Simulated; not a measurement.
## Squeezing and shearing random rock-salt alloy of NbC and TiC (64 atoms)

How stiff is random rock-salt alloy of NbC and TiC (64 atoms)?

Method: Kohn-Sham DFT, PBE, PAW (set soft_1), plane waves.

**1. The structure**

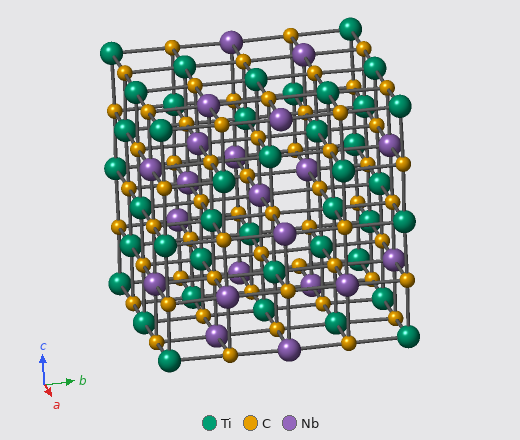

Start, viewed slightly off an axis; titanium teal, carbon orange, niobium purple. Some periodic images of atoms are drawn too.

The cell holds 64 atoms: 20 Ti, 32 C and 12 Nb. Its edges and angles: a = 8.762 Å, b = 8.762 Å, c = 8.762 Å, α = 90.0°, β = 90.0°, γ = 90.0°. It derives from NbC (rock-salt) and TiC, repeated 2×2×2. Rock-salt NbC, 2 x 2 x 2 conventional cells, 20 of 32 Nb sites given to Ti at random (x = 0.625), lattice by Vegard's rule (a = 4.381 Å); not relaxed, displaced by a Gaussian of 0.02 Å.

**2. Single point at the start**

A single point comes first, to see the forces before anything moves.

Input file input.yaml:

```yaml
crystal:
  lattice:
    - [8.7624, 0.0, 0.0]
    - [0.0, 8.7624, 0.0]
    - [0.0, 0.0, 8.7624]
  atoms:
    - { symbol: Ti, position: [0.00201, 0.99924, 0.00136] }
    - { symbol: C, position: [0.25232, 0.00286, 0.99899] }
    - { symbol: Nb, position: [0.99947, 0.25153, 0.25091] }
    - { symbol: C, position: [0.25249, 0.25116, 0.25304] }
    - { symbol: Ti, position: [0.24843, 0.00364, 0.24896] }
    - { symbol: C, position: [0.00269, 0.00278, 0.24674] }
    - { symbol: Ti, position: [0.24729, 0.25413, 0.99802] }
    - { symbol: C, position: [0.00019, 0.2535, 0.99862] }
    - { symbol: Ti, position: [0.99905, 0.99993, 0.49985] }
    - { symbol: C, position: [0.25245, 0.0022, 0.4977] }
    - { symbol: Ti, position: [0.99943, 0.25383, 0.75143] }
    - { symbol: C, position: [0.25124, 0.25205, 0.75191] }
    - { symbol: Ti, position: [0.2519, 0.99707, 0.75044] }
    - { symbol: C, position: [0.99955, 0.00447, 0.74919] }
    - { symbol: Nb, position: [0.25132, 0.25077, 0.49705] }
    - { symbol: C, position: [0.99952, 0.24398, 0.49992] }
    - { symbol: Nb, position: [0.00311, 0.50025, 0.99631] }
    - { symbol: C, position: [0.25134, 0.499, 0.99663] }
    - { symbol: Nb, position: [0.99519, 0.75293, 0.24904] }
    - { symbol: C, position: [0.24917, 0.74921, 0.25144] }
    - { symbol: Ti, position: [0.2523, 0.50183, 0.24899] }
    - { symbol: C, position: [0.00189, 0.5039, 0.2517] }
    - { symbol: Nb, position: [0.25089, 0.75173, 0.9992] }
    - { symbol: C, position: [0.00202, 0.74946, 0.99928] }
    - { symbol: Nb, position: [0.0042, 0.4987, 0.50005] }
    - { symbol: C, position: [0.24567, 0.49908, 0.49898] }
    - { symbol: Ti, position: [0.00397, 0.75319, 0.74728] }
    - { symbol: C, position: [0.24861, 0.75022, 0.74829] }
    - { symbol: Ti, position: [0.2483, 0.50049, 0.74829] }
    - { symbol: C, position: [0.00466, 0.50145, 0.74439] }
    - { symbol: Nb, position: [0.25009, 0.75053, 0.50083] }
    - { symbol: C, position: [0.99631, 0.75157, 0.50041] }
    - { symbol: Ti, position: [0.50321, 0.99717, 0.9997] }
    - { symbol: C, position: [0.75081, 0.99702, 0.99741] }
    - { symbol: Ti, position: [0.50092, 0.24535, 0.24959] }
    - { symbol: C, position: [0.74708, 0.24812, 0.25008] }
    - { symbol: Nb, position: [0.74712, 0.00107, 0.24906] }
    - { symbol: C, position: [0.4975, 0.00296, 0.2478] }
    - { symbol: Nb, position: [0.75159, 0.24956, 0.99908] }
    - { symbol: C, position: [0.49922, 0.2451, 0.00161] }
    - { symbol: Ti, position: [0.49969, 0.00137, 0.4972] }
    - { symbol: C, position: [0.74891, 0.00272, 0.50029] }
    - { symbol: Nb, position: [0.49855, 0.25025, 0.74978] }
    - { symbol: C, position: [0.74449, 0.25147, 0.75067] }
    - { symbol: Nb, position: [0.75161, 0.0007, 0.74795] }
    - { symbol: C, position: [0.50092, 0.99727, 0.75155] }
    - { symbol: Ti, position: [0.74942, 0.24698, 0.50074] }
    - { symbol: C, position: [0.49981, 0.25288, 0.49831] }
    - { symbol: Ti, position: [0.50259, 0.50027, 0.00279] }
    - { symbol: C, position: [0.74796, 0.50169, 0.00037] }
    - { symbol: Ti, position: [0.50015, 0.74807, 0.25021] }
    - { symbol: C, position: [0.7504, 0.75165, 0.25298] }
    - { symbol: Ti, position: [0.75196, 0.49918, 0.25097] }
    - { symbol: C, position: [0.50396, 0.49543, 0.248] }
    - { symbol: Ti, position: [0.75156, 0.749, 0.00253] }
    - { symbol: C, position: [0.49744, 0.74637, 0.00222] }
    - { symbol: Nb, position: [0.49881, 0.50006, 0.49943] }
    - { symbol: C, position: [0.74934, 0.50038, 0.50424] }
    - { symbol: Ti, position: [0.49667, 0.74876, 0.75088] }
    - { symbol: C, position: [0.75348, 0.74982, 0.75157] }
    - { symbol: Ti, position: [0.75099, 0.49883, 0.75094] }
    - { symbol: C, position: [0.50069, 0.50038, 0.74899] }
    - { symbol: Ti, position: [0.74997, 0.75801, 0.49974] }
    - { symbol: C, position: [0.50022, 0.74923, 0.50382] }
kpoints:
  mp_grid: { grid: [2, 2, 2] }
hamiltonian:
  xc: pbe
  pseudopotentials: { kind: paw, paw: { folder: soft_1 } }
scf:
  occupations: { method: fermi_dirac, width: 0.05 }
output:
  forces: true
```

On the command line:

```console
$ dft run input.yaml --threads 8 --pin off --max-ram 15872MiB --backend cpu --events-out ev --progress --plain --runs-dir out
```

Numbers of over 12 decimals in the logs are rounded to 6 here.

Output:

```text
[...]
Pseudopotentials: kind: paw
Pseudopotential: Ti, paw, valence charge 12, recommended cutoff 420 eV (normal), soft_1/Ti.paw
Pseudopotential: C, paw, valence charge 4, recommended cutoff 420 eV (normal), soft_1/C.paw
Pseudopotential: Nb, paw, valence charge 13, recommended cutoff 420 eV (normal), soft_1/Nb.paw
[...]
Crystal: 64 atoms, lattice volume = 672.774 Å³
Basis set: ecut = 420 eV, 13205 PW (Γ), exchange–correlation on 120×120×120 points (8 copies of the dense FFT grid, shifted against one another)
Bands: 326, of which v1, the nominal top of the filled ones, is band 262 counted from 1 (261 counted from 0)
Symmetry: 1 space group operations
Space group: P1 (ITA 1), of the structure as read, at distance tolerance 8.8e-5 Å
k-points: 8
[...]
Initial density: superposition of atomic densities (chi_scale 0.1, normalization cell, long waves kept (reshape's long-wave potential 0.02 eV rms))
Initial wavefunctions: pseudopotential atomic-orbital guess
[...]
SCF iter   1: F=—  HF=-112753.519276 eV  |F-HF|=—  |Δ(HF+E_count)|=         —  Δρ=1.54e-1  dr2=2.46e2  ethr=3.10e-3  ⟨swp⟩=4.0  Hψ=7675  notcnv=0
preconditioner: auto → Kerker (q_TF=auto, 2.617 Å⁻¹)  [metal: Δε(μ)=0.022 eV  Ē_g=8.004 eV  σ=0.050 eV  W_gap=0.11  n_scr=202 (ndim 8)  ℏωp=23.4 eV  f_vac=0.000  D(μ)=24.15/eV (n_scr^D=178)]
[...]
SCF iter   9: F=—  HF=-112697.751347 eV  |F-HF|=—  |Δ(HF+E_count)|=   1.62e-7  Δρ=7.67e-6  dr2=6.51e-7  ethr=3.67e-10  ⟨swp⟩=2.0  Hψ=3538  notcnv=0  defer=217
SCF iter  10: F=-112697.751347 eV  HF=-112697.751347 eV  |F-HF|=3.46e-9  |Δ(HF+E_count)|=   1.19e-7  Δρ=8.54e-7  dr2=6.28e-9  ethr=1.91e-11  ⟨swp⟩=2.0  Hψ=8106  notcnv=0
SCF 1 converged in 10 iterations: F = -112697.751347 eV  dr2 = 6.28e-9
[...]
SCF converged after 10 iterations
Free energy (F): -112697.751347 eV
Harris-Foulkes:  -112697.751347 eV  (|F-HF|=3.46e-9)
Internal energy: -112697.401163 eV  (E = F + TS)
E sigma→0 (E₀):  -112697.576255 eV
Entropy (-TS):   -0.350184 eV (-5.472 meV/atom)
Fermi energy:    16.751344 eV
--- Per-component energies (eV) ---
[...]
Σ components = -112697.751347   (vs F -112697.751347, Δ=0.00e0)
--- Forces (eV/Å), atoms counted from 1 ---
  atom   1  Ti     0.03806936     0.25690924    -0.58434743
  atom   2  C     -0.29267773     0.11072723     0.08431426
  atom   3  Nb     0.05882935    -0.25506046    -0.20714746
  atom   4  C     -0.04345023     0.13788300    -0.84649727
[...]
atom  64  C      0.39457681     0.60509094    -0.43384709
  max |Σ_I F_I| component: 7.18e-6 eV/Å
```

Wall time 16 s (8 threads of INTEL XEON PLATINUM 8581C at 2.10GHz (Emerald Rapids), shared host); peak memory 7.9 GiB; 1.7 min of CPU time.

In the SCF lines HF is the Harris–Foulkes energy and dr2 the Hartree energy of the density residual, in eV; the loop may stop once dr2 is under the threshold and the program's other checks hold. Hψ counts applications of the Hamiltonian.

The r.m.s. force at the start is 0.38 eV/Å.

**3. Cell and atoms relaxed**

The cell is relaxed with the atoms, since the starting lattice needn't suit this functional.

Input file input.yaml:

```yaml
crystal:
  lattice:
    - [8.7624, 0.0, 0.0]
    - [0.0, 8.7624, 0.0]
    - [0.0, 0.0, 8.7624]
  atoms:
    [... the 64 atom lines of step 2 ...]
kpoints:
  mp_grid: { grid: [2, 2, 2] }
hamiltonian:
  xc: pbe
  pseudopotentials: { kind: paw, paw: { folder: soft_1 } }
scf:
  occupations: { method: fermi_dirac, width: 0.05 }
output:
  forces: true
relax:
  f_tol: 0.05
  max_steps: 150
  cell: {}
```

Output:

```text
[...]
Crystal: 64 atoms, lattice volume = 672.774 Å³
Basis set: ecut = 420 eV, 13205 PW (Γ), exchange–correlation on 120×120×120 points (8 copies of the dense FFT grid, shifted against one another)
Bands: 326, of which v1, the nominal top of the filled ones, is band 262 counted from 1 (261 counted from 0)
Symmetry: 1 space group operations
[...]
k-points: 8
[...]
SCF iter   1: F=—  HF=-112753.519276 eV  |F-HF|=—  |Δ(HF+E_count)|=         —  Δρ=1.54e-1  dr2=2.46e2  ethr=3.10e-3  ⟨swp⟩=4.0  Hψ=7675  notcnv=0
[...]
SCF iter  10: F=-112697.751347 eV  HF=-112697.751347 eV  |F-HF|=3.41e-9  |Δ(HF+E_count)|=   1.19e-7  Δρ=8.53e-7  dr2=6.27e-9  ethr=1.91e-11  ⟨swp⟩=2.0  Hψ=8107  notcnv=0
SCF 1 converged in 10 iterations: F = -112697.751347 eV  dr2 = 6.27e-9
[...]
relax step   1: F+E_penalty+E_count = -112697.75134718 eV  Δ(F+E_penalty+E_count) = +0.000e0 eV  max|allowed force component| = 1.201e0 eV/Å  Δτ_max = 0.0000 Å  P = +3.458 GPa  Ω = 672.774 Å³  (10 SCF iters, dr2 threshold 1.00e-7 eV, accepted)
[...]
relax step   2: F+E_penalty+E_count = -112698.31457999 eV  Δ(F+E_penalty+E_count) = -5.632e-1 eV  max|allowed force component| = 6.017e-1 eV/Å  Δτ_max = 0.0819 Å  P = -0.842 GPa  Ω = 681.807 Å³  energy of the carried Pulay correction = -1.127e-2 eV  (6 SCF iters, dr2 threshold 6.40e-6 eV, accepted)
[...]
relax step   3: F+E_penalty+E_count = -112698.59977785 eV  Δ(F+E_penalty+E_count) = -2.852e-1 eV  max|allowed force component| = 8.122e-2 eV/Å  Δτ_max = 0.0516 Å  P = +0.198 GPa  Ω = 678.866 Å³  energy of the carried Pulay correction = -7.619e-3 eV  (6 SCF iters, dr2 threshold 6.40e-6 eV, accepted)
[...]
relax step   4: F+E_penalty+E_count = -112698.60369691 eV  Δ(F+E_penalty+E_count) = -3.919e-3 eV  max|allowed force component| = 1.867e-2 eV/Å  Δτ_max = 0.0115 Å  P = +0.001 GPa  Ω = 679.369 Å³  energy of the carried Pulay correction = -8.245e-3 eV  (6 SCF iters, dr2 threshold 4.12e-7 eV, accepted)
[...]
relax step   5: F+E_penalty+E_count = -112698.61005347 eV  Δ(F+E_penalty+E_count) = -6.357e-3 eV  max|allowed force component| = 1.868e-2 eV/Å  Δτ_max = 0.0000 Å  P = +0.014 GPa  Ω = 679.369 Å³  stress off target by 4.60e-2 GPa  SCF on the basis re-selected at this cell (its energy is not comparable with the rows above)  (6 SCF iters)
basis re-selected at this cell: Δ(F+E_penalty+E_count) = -6.357e-3 eV, ΔP = +0.013 GPa vs the last step (what re-selecting the basis moved, of the pressure what is left beyond the Pulay correction that the steps carried, after the strain that the cell walked since its last selection, [...]
SCF converged after 6 iterations
Free energy (F): -112698.610053 eV
[...]
Internal energy: -112698.275764 eV  (E = F + TS)
E sigma→0 (E₀):  -112698.442909 eV
Entropy (-TS):   -0.334290 eV (-5.223 meV/atom)
Fermi energy:    16.567732 eV
[...]
--- Forces (eV/Å), atoms counted from 1 ---
  atom   1  Ti    -0.00272179     0.00323719    -0.00594162
  atom   2  C      0.00013320    -0.00070460    -0.00008797
  atom   3  Nb     0.00539842     0.00165176     0.00553003
  atom   4  C      0.00325368     0.00406227    -0.00301597
  atom   5  Ti    -0.00183525     0.00181535    -0.00613478
  atom   6  C     -0.00891844    -0.00157943     0.00180412
  atom   7  Ti     0.00462315    -0.00056539    -0.00178780
  atom   8  C      0.00329490    -0.00301886    -0.00280289
  atom   9  Ti    -0.01177880     0.00494614    -0.00164228
  atom  10  C     -0.00155815     0.00287154     0.00651905
  atom  11  Ti    -0.00956800    -0.00019319    -0.00627943
  atom  12  C     -0.00568322    -0.00119113    -0.00224059
  atom  13  Ti     0.00451847     0.01073321     0.00210806
  atom  14  C      0.00358026     0.00078940    -0.00103741
[...]
atom  63  Ti     0.00191073    -0.00586110     0.00210028
  atom  64  C     -0.00849006    -0.00661222    -0.00249576
  max |Σ_I F_I| component: 4.61e-6 eV/Å
--- Stress (GPa, compression-positive) ---
        0.038874       0.010791      -0.011388
        0.010791      -0.019845       0.004147
       -0.011388       0.004147       0.024149
  P = ⅓ Tr σ = 0.0144 GPa (0.144 kbar)
--- Relaxed structure (4 steps of the walk, 4 accepted, 1 SCFs on fresh bases) ---
  F+E_penalty+E_count = -112698.61005347 eV   max|allowed force component| = 1.868e-2 eV/Å   (the final SCF, on the basis selected at the relaxed cell)
  cell:  # Å, volume = 679.3692 Å³
    - [8.789718, -0.000340058, 0.00208865]
    - [-0.000340058, 8.795860, -0.000630039]
    - [0.00208865, -0.000630039, 8.787244]
  atoms:
    - { symbol: Ti, position: [0.00194602, 0.999173, -0.00259826] }
    - { symbol: C, position: [0.250091, 0.00258495, 1.000065] }
    - { symbol: Nb, position: [1.001202, 0.248510, 0.249203] }
    - { symbol: C, position: [0.251790, 0.251699, 0.248375] }
[...]
- { symbol: C, position: [0.503792, 0.753550, 0.499785] }
```

Wall time 53 s (8 threads); peak memory 7.9 GiB; 6.5 min of CPU time.

The relaxation converged after 4 steps, with a largest force component of 0.019 eV/Å.

**4. Single point at the relaxed geometry**

The electronic structure is read at the final geometry, in a run of its own.

Input file input.yaml:

```yaml
crystal:
  lattice:
    - [8.78972, -0.00034, 0.00209]
    - [-0.00034, 8.79586, -0.00063]
    - [0.00209, -0.00063, 8.78724]
  atoms:
    - { symbol: Ti, position: [0.00195, 0.99917, 0.9974] }
    - { symbol: C, position: [0.25009, 0.00258, 6.0e-05] }
    - { symbol: Nb, position: [0.0012, 0.24851, 0.2492] }
    - { symbol: C, position: [0.25179, 0.2517, 0.24837] }
    - { symbol: Ti, position: [0.25288, 8.0e-05, 0.24821] }
    - { symbol: C, position: [0.00326, 0.00057, 0.2499] }
    [... 52 atom lines left out ...]
    - { symbol: Ti, position: [0.50101, 0.75115, 0.75091] }
    - { symbol: C, position: [0.75048, 0.74764, 0.74907] }
    - { symbol: Ti, position: [0.74849, 0.50244, 0.75063] }
    - { symbol: C, position: [0.49947, 0.50255, 0.75207] }
    - { symbol: Ti, position: [0.74801, 0.75113, 0.5014] }
    - { symbol: C, position: [0.50379, 0.75355, 0.49979] }
kpoints:
  mp_grid: { grid: [2, 2, 2] }
hamiltonian:
  xc: pbe
  pseudopotentials: { kind: paw, paw: { folder: soft_1 } }
scf:
  occupations: { method: fermi_dirac, width: 0.05 }
output:
  forces: true
  stress: true
  populations: true
  dos:
    method: { smearing: { sigma: 0.15 } }
    de: 0.1
    projected: { site_lists: { C: [C], Nb: [Nb], Ti: [Ti] } }
  eigenvalues: true
  write_density: true
  write_potential: true
  volumetric_format: npy
```

Output:

```text
[...]
Crystal: 64 atoms, lattice volume = 679.369 Å³
Basis set: ecut = 420 eV, 13211 PW (Γ), exchange–correlation on 120×120×120 points (8 copies of the dense FFT grid, shifted against one another)
Bands: 326, of which v1, the nominal top of the filled ones, is band 262 counted from 1 (261 counted from 0)
Symmetry: 1 space group operations
[...]
k-points: 8
[...]
SCF iter   1: F=—  HF=-112755.288453 eV  |F-HF|=—  |Δ(HF+E_count)|=         —  Δρ=1.53e-1  dr2=2.55e2  ethr=3.10e-3  ⟨swp⟩=4.0  Hψ=7721  notcnv=0
[...]
SCF iter  10: F=-112698.610052 eV  HF=-112698.610052 eV  |F-HF|=4.60e-9  |Δ(HF+E_count)|=   1.32e-7  Δρ=1.05e-6  dr2=8.96e-9  ethr=1.91e-11  ⟨swp⟩=15.8  Hψ=18428  notcnv=0
SCF 1 converged in 10 iterations: F = -112698.610052 eV  dr2 = 8.96e-9
[...]
SCF converged after 10 iterations
Free energy (F): -112698.610052 eV
[...]
Internal energy: -112698.275770 eV  (E = F + TS)
E sigma→0 (E₀):  -112698.442911 eV
Entropy (-TS):   -0.334281 eV (-5.223 meV/atom)
Fermi energy:    16.567735 eV
[...]
--- Forces (eV/Å), atoms counted from 1 ---
  atom   1  Ti    -0.00304662     0.00346056    -0.00600314
  atom   2  C      0.00043269    -0.00012128     0.00034481
  atom   3  Nb     0.00559892     0.00160730     0.00605919
  atom   4  C      0.00301428     0.00395030    -0.00257571
  atom   5  Ti    -0.00199678     0.00164031    -0.00618165
  atom   6  C     -0.00871285    -0.00087367     0.00122955
  atom   7  Ti     0.00422065    -0.00116375    -0.00159324
  atom   8  C      0.00359353    -0.00296609    -0.00281065
  atom   9  Ti    -0.01148826     0.00508550    -0.00176362
  atom  10  C     -0.00177766     0.00277594     0.00674463
  atom  11  Ti    -0.00953048    -0.00006200    -0.00583191
  atom  12  C     -0.00502752    -0.00109002    -0.00291084
  atom  13  Ti     0.00413785     0.01066147     0.00192968
  atom  14  C      0.00362187     0.00117312    -0.00055446
[...]
atom  63  Ti     0.00158942    -0.00594316     0.00209084
  atom  64  C     -0.00816473    -0.00667831    -0.00302746
  max |Σ_I F_I| component: 1.68e-5 eV/Å
--- Stress (GPa, compression-positive) ---
        0.038968       0.010712      -0.011447
        0.010712      -0.019948       0.004098
       -0.011447       0.004098       0.024266
  P = ⅓ Tr σ = 0.0144 GPa (0.144 kbar)
--- Band table (eV; the first three rows and the last of 8) ---
[...]
--- Löwdin populations: 64 sites ---
  site symbol       q [e]
     0     Ti     11.1052
     1      C      4.7954
     2     Nb     12.3265
[...]
63      C      4.7579
  spilling = 0.002989 (of n_electrons = 524.000000)
```

Run time: 24 s. Hardware: 8 threads; peak memory 7.9 GiB.

Numbers from this run:

| Property | Result |
| --- | --- |
| free energy | -112698.6101 eV |
| free energy per atom | -1760.9158 eV/atom |
| SCF cycles | 10 |
| pressure | 0.01443 GPa |
| r.m.s. force component | 0.00551 eV/Å |
| longest force | 0.02121 eV/Å |
| Fermi energy | 16.57 eV |
| levels partly filled by over 2 per cent | 62 |
| spilling of the projection | 0.002989 |

(Continued in part 2 of 2.)

[Logs are printed without paths, hosts, clocks, repeated set-up lines and the standing remarks that a program may print on its own settings, such as how far it seeks lower states.]

[Hosts, paths, dates, database ids (printed as entryN), source tags and the programs' standing remarks are cut or masked in the printed files.]
